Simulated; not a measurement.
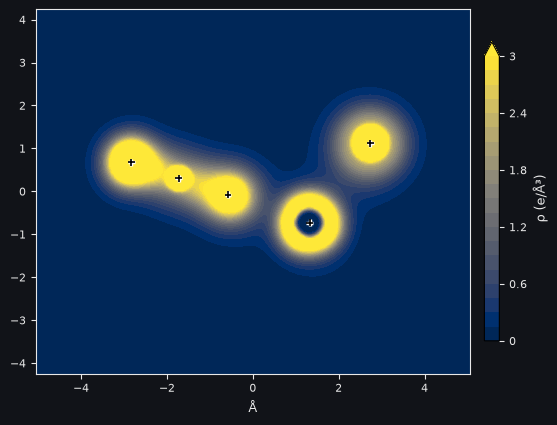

The electron density on a plane through atoms (crosses mark nuclei in the plane).

Method: isolated molecule in a Gaussian basis; Kohn-Sham density functional theory, functional PBE0.

Candidates:
A. CCl$_{3}$HfNO (SMILES O=C=[N][Hf]([Cl])([Cl])[Cl])
B. C$_{2}$H$_{9}$GaS (SMILES C[S+](C)[GaH3-])
C. F$_{4}$Ga$_{2}$H$_{2}$

> Which candidate gave the map?

Candidate A: CCl$_{3}$HfNO on the plane of atoms Cl3, Hf5 and N6, which holds C, Cl, Hf, N and O. C–O (1.16 Å): the density is about 3.6 e/Å³ at the midpoint. C–N (1.21 Å): ρ is about 3 e/Å³ halfway.

Time and hardware: 3 timed runs behind this took 6 to 15 s of wall time each, on 2 threads of Arm Neoverse V2 or Intel Xeon 6975P-C (Granite Rapids). Shared hosts; development build.
